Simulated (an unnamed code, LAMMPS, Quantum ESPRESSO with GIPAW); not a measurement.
# Separating shift and quadrupolar coupling in 17O MQMAS of a model amorphous germanium-doped silica

The model is an amorphous germanium-doped silica of 48 atoms, Ge3Si13O32, relaxed by DFT; shifts by GIPAW (PBE, against liquid water), field gradients by PAW. The triple-quantum MAS spectrum is simulated at 16.4 T (94.7 MHz, spin 5/2), sheared, with both axes in ppm so that δ_F1 = δ_iso − (10/17) δ_QIS and the centre of gravity δ_F2 = δ_iso + δ_QIS.

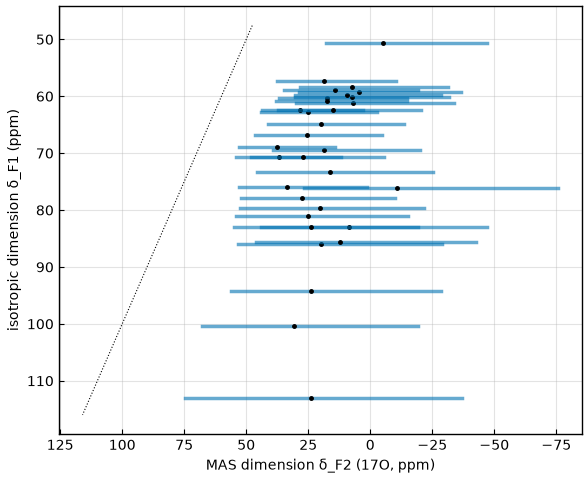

Each bar is the ridge of one atom, or of like atoms, drawn over its width; the dot is its centre of gravity, and the dotted line is δ_F1 = δ_F2.

| ridge | atoms | δ_F1 (ppm) | δ_F2 (ppm) |
| --- | --- | --- | --- |
| 1 | 1 | 112.99 | 23.92 |
| 2 | 1 | 100.29 | 30.69 |
| 3 | 1 | 94.15 | 24.01 |
| 4 | 1 | 86.00 | 19.74 |
| 5 | 1 | 85.59 | 12.35 |
| 6 | 1 | 83.03 | 8.60 |
| 7 | 1 | 82.97 | 23.73 |
| 8 | 1 | 81.07 | 25.25 |
| 9 | 1 | 79.63 | 20.34 |
| 10 | 1 | 77.83 | 27.34 |
| 11 | 1 | 76.06 | -10.79 |
| 12 | 1 | 76.00 | 33.37 |
| 13 | 1 | 73.34 | 16.30 |
| 14 | 1 | 70.74 | 36.85 |
| 15 | 1 | 70.68 | 27.06 |
| 16 | 1 | 69.53 | 18.61 |
| 17 | 1 | 68.89 | 37.45 |
| 18 | 1 | 66.78 | 25.69 |
| 19 | 1 | 64.89 | 19.94 |
| 20 | 1 | 62.73 | 24.94 |
| 21 | 1 | 62.45 | 28.35 |
| 22 | 1 | 62.35 | 14.91 |
| 23 | 1 | 61.12 | 6.87 |
| 24 | 1 | 60.83 | 17.53 |
| 25 | 1 | 60.27 | 17.26 |
| 26 | 1 | 60.09 | 7.55 |
| 27 | 1 | 59.73 | 9.42 |
| 28 | 1 | 59.34 | 4.37 |
| 29 | 1 | 58.82 | 14.23 |
| 30 | 1 | 58.44 | 7.29 |
| 31 | 1 | 57.30 | 18.61 |
| 32 | 1 | 50.59 | -5.11 |

Q: What are the isotropic shift and the quadrupolar product behind each ridge?

δ_iso = (17 δ_F1 + 10 δ_F2) / 27 and δ_QIS = (17/27)(δ_F2 − δ_F1) = −6000 (P_Q/ν0)² ppm, with P_Q = |C_Q| (1 + η²/3)^½.

| ridge | δ_iso (ppm) | P_Q (MHz) | surroundings in the model | mean bond (Å) | bridge angle (°) |
| --- | --- | --- | --- | --- | --- |
| 1 | 80.0 | 9.16 | bridging Ge-O-Ge | 1.759 | 132 |
| 2 | 74.5 | 8.09 | bridging Ge-O-Si | 1.709 | 127 |
| 3 | 68.2 | 8.12 | bridging Ge-O-Si | 1.694 | 144 |
| 4 | 61.5 | 7.90 | bridging Ge-O-Si | 1.707 | 127 |
| 5 | 58.5 | 8.30 | bridging Ge-O-Si | 1.714 | 138 |
| 6 | 55.5 | 8.37 | bridging Ge-O-Si | 1.710 | 144 |
| 7 | 61.0 | 7.47 | bridging Ge-O-Si | 1.703 | 130 |
| 8 | 60.4 | 7.25 | bridging Ge-O-Si | 1.691 | 126 |
| 9 | 57.7 | 7.47 | bridging Ge-O-Si | 1.688 | 135 |
| 10 | 59.1 | 6.89 | bridging Si-O-Si | 1.636 | 145 |
| 11 | 43.9 | 9.04 | bridging Ge-O-Si | 1.694 | 165 |
| 12 | 60.2 | 6.33 | bridging Si-O-Si | 1.618 | 158 |
| 13 | 52.2 | 7.33 | bridging Ge-O-Si | 1.681 | 136 |
| 14 | 58.2 | 5.65 | bridging Si-O-Si | 1.630 | 140 |
| 15 | 54.5 | 6.41 | bridging Si-O-Si | 1.644 | 143 |
| 16 | 50.7 | 6.92 | bridging Si-O-Si | 1.655 | 139 |
| 17 | 57.2 | 5.44 | bridging Si-O-Si | 1.650 | 121 |
| 18 | 51.6 | 6.22 | bridging Si-O-Si | 1.629 | 139 |
| 19 | 48.2 | 6.50 | bridging Si-O-Si | 1.636 | 141 |
| 20 | 48.7 | 5.96 | bridging Si-O-Si | 1.629 | 136 |
| 21 | 49.8 | 5.67 | bridging Si-O-Si | 1.615 | 146 |
| 22 | 44.8 | 6.68 | bridging Si-O-Si | 1.632 | 146 |
| 23 | 41.0 | 7.15 | bridging Si-O-Si | 1.635 | 165 |
| 24 | 44.8 | 6.38 | bridging Si-O-Si | 1.626 | 147 |
| 25 | 44.3 | 6.36 | bridging Si-O-Si | 1.634 | 143 |
| 26 | 40.6 | 7.03 | bridging Si-O-Si | 1.630 | 167 |
| 27 | 41.1 | 6.88 | bridging Si-O-Si | 1.624 | 159 |
| 28 | 39.0 | 7.19 | bridging Si-O-Si | 1.637 | 152 |
| 29 | 42.3 | 6.48 | bridging Si-O-Si | 1.637 | 146 |
| 30 | 39.5 | 6.94 | bridging Si-O-Si | 1.630 | 153 |
| 31 | 43.0 | 6.03 | bridging Si-O-Si | 1.618 | 145 |
| 32 | 30.0 | 7.24 | bridging Si-O-Si | 1.635 | 165 |

The last columns come from the model and can't be read from the spectrum alone. Sites with P_Q over about 8 MHz are hard to excite and would be weak in a measured spectrum. By surroundings the 17O shifts are bridging Ge-O-Ge: 80.0; bridging Ge-O-Si: 43.9 to 74.5; bridging Si-O-Si: 30.0 to 60.2 ppm. A cell this small, quenched at 20 K/ps, samples local units but gives no reliable shares of them. In tests on four oxide crystals this set-up gave field gradients 4 to 9 % above those of a second PAW code at oxygen, and 6 % below at Al in corundum. The response used a single k-point, (¼, ¼, ¼). In tests on three oxide cells of about 25 atoms that left errors of 1 to 3.5 ppm on Si and Al, under 1 ppm on B, Li and H and 5 to 12 ppm on O (r.m.s., against a shifted 2×2×2 mesh); other nuclei were not tested. Spans missed by up to 10 ppm on Si and Al and by tens of ppm on O, so none are given for anions. The reference line of 17O has a scatter of 5.0 ppm.

Wall times in the study that this comes from, which may hold more runs than are used here (PBE, Si13Ge3O32, 48 atoms), on shared hosts:

| program | run | k-mesh | cutoff | hardware | wall time |
| --- | --- | --- | --- | --- | --- |
| unnamed code | SCF and fields at the nuclei | 2×2×2 | 420 eV | 6 threads of Intel Xeon at 2.30GHz | 23 s |

Each time is that of one step. Some steps read the files of earlier runs, which need not all be listed here.

[Hosts, paths, dates, database ids (printed as entryN), source tags and the programs' standing remarks are cut or masked in the printed files.]

[Where a shifted k mesh is named, it is that of the shielding runs; field gradients and relaxations by the unnamed code can have run on the unshifted mesh.]

[This study's Quantum ESPRESSO runs used a patched development version (8.0dev).]
